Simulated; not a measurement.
# Nb(110) / 2 layers W(110) / Nb(110): conductance against the functional, part 2 of 2

Aim: how far does the functional move the conductance of Nb(110) / 2 layers W(110) / Nb(110), and what does each rung cost?

unnamed code; plane-wave DFT, LDA, PAW files; ballistic transport by layer matching (Landauer), zero bias (the session's first sound run).

So far, junction conductance per cell (G₀): step 2 (rung 1, LDA) 1.02; step 3 (PBEsol) 1.02; step 4 (PBE) 1.01; step 5 (RPBE) 1.01. Also lead conductance per cell (G₀): step 2 1.83; step 3 1.81; step 4 1.81; step 5 1.81.

### 6. Rung 5, cutoff 500 eV

This rung of a ladder sets the functional to r2scan, with a cutoff of 500 eV.

This step: plane-wave DFT, r2SCAN, PAW files; ballistic transport by layer matching (Landauer), zero bias.

The input, input.yaml:

```yaml
crystal:
  lattice:
    - [1.65315, -2.3379071506, 0.0]
    - [1.65315, 2.3379071506, 0.0]
    - [0.0, 0.0, 22.8040638575]
  atoms:
    - { symbol: Nb, position: [0.0, 0.0, 0.051260757] }
    - { symbol: Nb, position: [0.5, 0.5, 0.1537822709] }
    - { symbol: Nb, position: [0.0, 0.0, 0.2563037848] }
    - { symbol: Nb, position: [0.5, 0.5, 0.3588252988] }
    - { symbol: W, position: [0.0, 0.0, 0.4550430279] }
    - { symbol: W, position: [0.5, 0.5, 0.5449569721] }
    - { symbol: Nb, position: [0.0, 0.0, 0.6411747012] }
    - { symbol: Nb, position: [0.5, 0.5, 0.7436962152] }
    - { symbol: Nb, position: [0.0, 0.0, 0.8462177291] }
    - { symbol: Nb, position: [0.5, 0.5, 0.948739243] }
kpoints:
  mp_grid: { grid: [12, 12, 2] }
hamiltonian:
  xc: r2scan
scf:
  occupations: { method: fermi_dirac, width: 0.1 }
output:
  transmission:
    leads: [[0, 1]]
    kmesh: [18, 18]
    e_range: [-0.27, 0.27]
    de: 0.036
```

Command:

```
dft run input.yaml --threads 4 --pin off --max-ram 8192MiB --backend cpu --events-out ev --progress --plain --runs-dir out
```

Numbers of over 12 decimals in the logs are rounded to 6 here.

Log:

```text
[...]
Crystal: 10 atoms, lattice volume = 176.271 Å³
Basis set: ecut = 500 eV, 4457 PW (Γ), exchange–correlation on 96×96×720 points (64 copies of the dense FFT grid, shifted against one another)
Bands: 80, of which v1, the nominal top of the filled ones, is band 66 counted from 1 (65 counted from 0)
Symmetry: 8 space group operations
[...]
k-points: 86 of 288
[...]
--- Transmission ---
  basis      : 83 plane waves across, 40 finite elements along
  points     : 91, standing for a mesh of 18 x 18
[...]
filled         : 28.9 meV over the level at which it is neutral
    channels       : 1.694444e0 a spin
[...]
slowest decay  : 0.0539 /Å at (-0.2222, 0.1111)
  junction   : crystal 0 to crystal 0, 0.70 to 21.16 Å
    transmission   : 9.887803e-1 a spin
[...]
resistance     : 4.3254e-4 Ω µm² beyond half of each lead's own
[key lines of the parts left out:]
SCF converged after 10 iterations
Free energy (F): -57303.824447 eV
Fermi energy:    18.465708 eV
```

It took 2.2 min on 4 threads of Arm Neoverse V1, shared host; peak memory 1.6 GiB; 7.7 min of CPU time.

This step gave:

```
free energy                                                                : -57303.8244 eV
energy at zero smearing                                                    : -57303.6489 eV
Fermi energy                                                               : 18.47 eV
step of the lead's potential                                               : 3.2 meV
ballistic conductance of the lead                                          : 1.78e15 S/m²
estimated errors of the lead's conductance                                 : 0, 9.4, 5.3 % (band edges, k-mesh, distance from neutral)
lead conductance per cell                                                  : 1.777 G₀
junction conductance per cell                                              : 1.004 G₀
estimated errors of the junction's conductance                             : 0, 0, 8.5, 0.7, 2.3 % (energy step, band edges, k-mesh, leads' steps, distance from neutral)
area resistance that the stack adds (contact term taken off, spin by spin) : 0.4325 fΩ m²
```

The conductance of the junction is 1.0e15 S/m², 0.77 % under the 1.0e15 S/m² of the last finished run, within the error estimates, leads' steps apart, of 8.5 and 8.5 %.

### 7. The ladder

Times are for 4 threads of Arm Neoverse V1, shared host. The series side by side:

```tsv
no.	rung	conductance of the junction (S/m²)	area resistance that the stack adds (contact term taken off, spin by spin) (fΩ m²)	time	memory (GiB)
1	lda	1.03e15	0.4280	84 s	1.1
2	pbesol	1.02e15	0.4282	86 s	1.1
3	pbe	1.02e15	0.4322	85 s	1.1
4	rpbe	1.01e15	0.4346	86 s	1.1
5	r2scan	1.01e15	0.4325	2.2 min	1.6
```

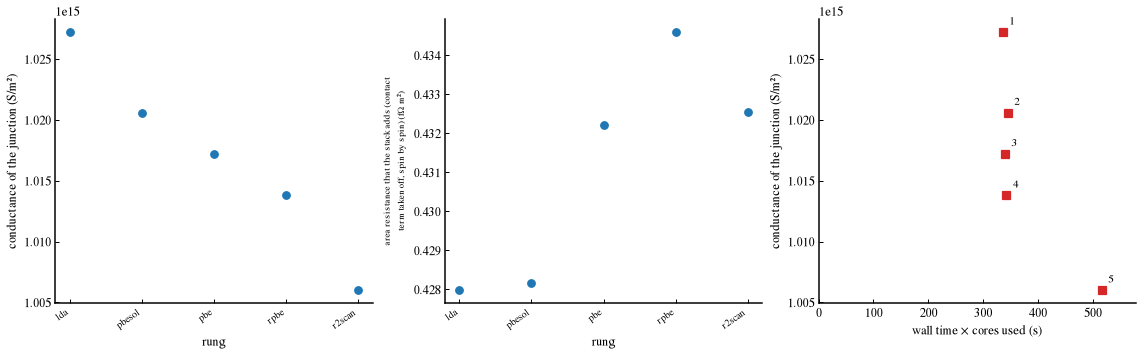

The series as plots; the last panel sets the first result against cost, with the runs numbered as in the table.

The runs together. The transmission, zone mean by energy, zero at the Fermi level:

```tsv
energy (eV)	lda	pbesol	pbe	rpbe	r2scan
-0.270	1.09	1.10	1.09	1.09	1.10
-0.234	1.13	1.12	1.12	1.11	1.10
-0.198	1.15	1.14	1.14	1.13	1.12
-0.162	1.14	1.13	1.12	1.12	1.11
-0.126	1.13	1.12	1.11	1.11	1.08
-0.090	1.12	1.11	1.10	1.10	1.08
-0.054	1.08	1.08	1.07	1.07	1.05
-0.018	1.05	1.04	1.03	1.03	1.02
0.018	1.01	0.999	0.995	0.992	0.989
0.054	0.967	0.959	0.956	0.953	0.959
0.090	0.935	0.932	0.929	0.927	0.928
0.126	0.904	0.901	0.897	0.895	0.900
0.162	0.874	0.872	0.869	0.866	0.875
0.198	0.855	0.858	0.856	0.852	0.850
0.234	0.822	0.819	0.814	0.812	0.823
0.270	0.794	0.794	0.790	0.788	0.805
```

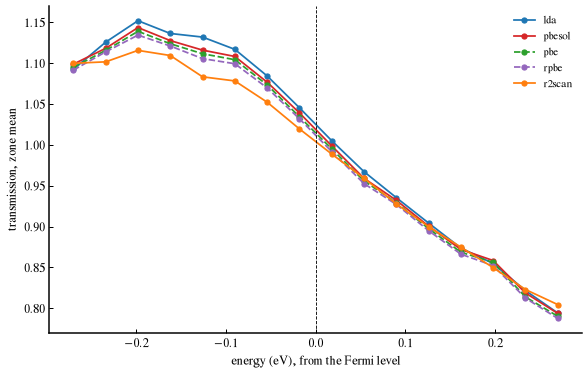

Transmission, zone mean against energy.

### 8. Results

```
conductance, functional lda    : 1.027×10¹⁵ S/m²
conductance, functional pbesol : 1.021×10¹⁵ S/m²
conductance, functional pbe    : 1.017×10¹⁵ S/m²
conductance, functional rpbe   : 1.014×10¹⁵ S/m²
conductance, functional r2scan : 1.006×10¹⁵ S/m²
```

In words: Over the ladder the conductance spans 2.1 %. The choices span 2.1 % in the conductance and a factor of 1.5 in time; none of them is the reference. Spin-orbit coupling is left out, which matters for W. The program's error estimate for the conductance, leads' steps apart, is near 8.6 %. W(110) is stretched by 4.5 % in plane to fit Nb(110), at its own atomic volume.

[Logs are printed without paths, hosts, clocks, repeated set-up lines and the standing remarks that a program may print on its own settings, such as how far it seeks lower states.]

[Hosts, paths, dates, database ids (printed as entryN), source tags and the programs' standing remarks are cut or masked in the printed files.]
